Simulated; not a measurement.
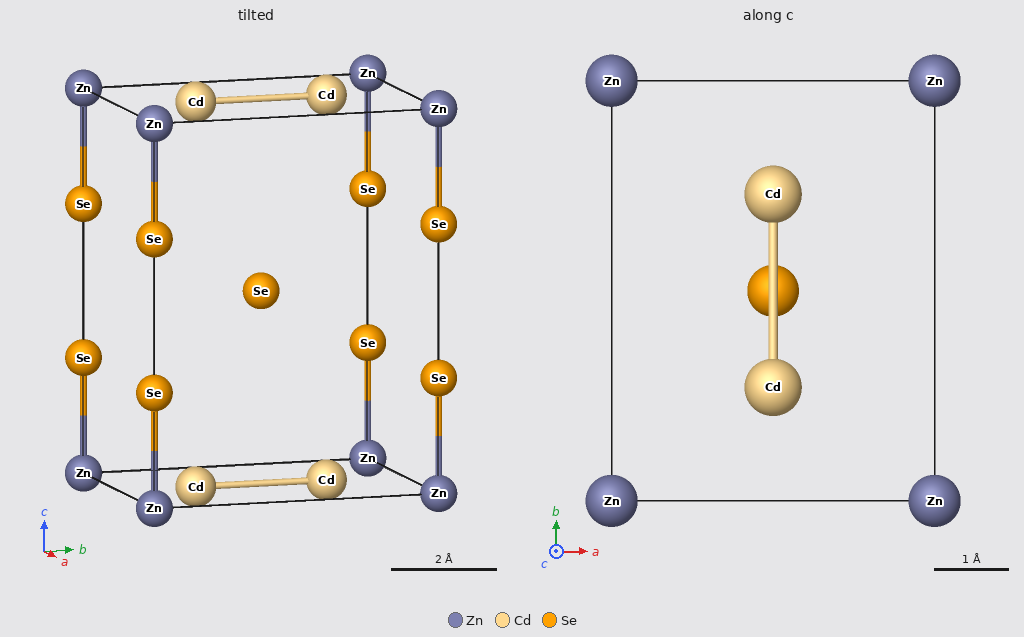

The figure gives a ball-and-stick picture of the atoms, viewed slightly off an axis and along the c axis. The parallelepiped is the conventional unit cell. Cell: a = 4.40 Å, b = 5.72 Å, c = 7.46 Å, α = 90.00°, β = 90.00°, γ = 90.00°.

The starting point was a random cell made by a generator, so it need not be a real form of the compound. Earlier steps of the study, as a rule a relaxation of our own, may have changed the cell and positions, so they can lie some per cent off the listed ones. The program was used for an electronic-structure calculation on it.

What is this?

Answer. It has the composition ZnCd2Se3. It is primitive orthorhombic, space group Pmmm (No. 47). Atoms per cell: 6 (1 Zn, 2 Cd, 3 Se). Numbers of contacts at bonding distance: Zn 2, Cd 1 and Se 0 to 1 (mean 0.7). Not all metal-metal contacts are counted.

Run with an electronic-structure code, DFT PBE, scalar-relativistic, plane waves, PAW and these settings: cutoff 420 eV, k-points on an 8×8×6 grid, Gaussian smearing of 0.1 eV, no spin polarisation.

Does it come out as a metal, or with a gap?

Answer. A metal: bands cross the Fermi level.

What net charge does each kind of atom have (Bader)?

Answer. Zn +0.23 e; Cd +0.34 e; Se -0.35 to -0.22 e.

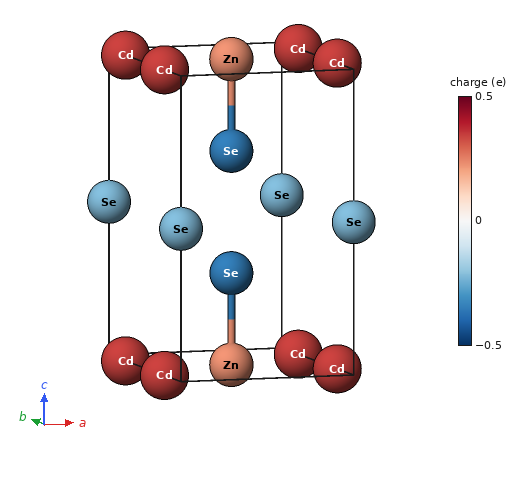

The atoms coloured by those charges. The run's cell of 6 atoms is drawn, so axes and origin can differ from the first picture.

Is the structure relaxed at this level of theory?

Answer. Yes. The largest force is 0.01 eV/Å. The pressure is 0.0 GPa, close to zero.

The PBE single point behind this (6 atoms in its input) took 7.9 min of wall time on one thread of Intel Xeon at 2.5 GHz (Skylake/Cascade Lake), with a peak memory of 1.5 GiB. Launch command: `dft run input.yaml --threads 1 --pin off --max-ram 2560MiB --backend cpu --events-out ev --progress --plain --runs-dir out`. The host was shared, so the time is rough. The program was a development build.
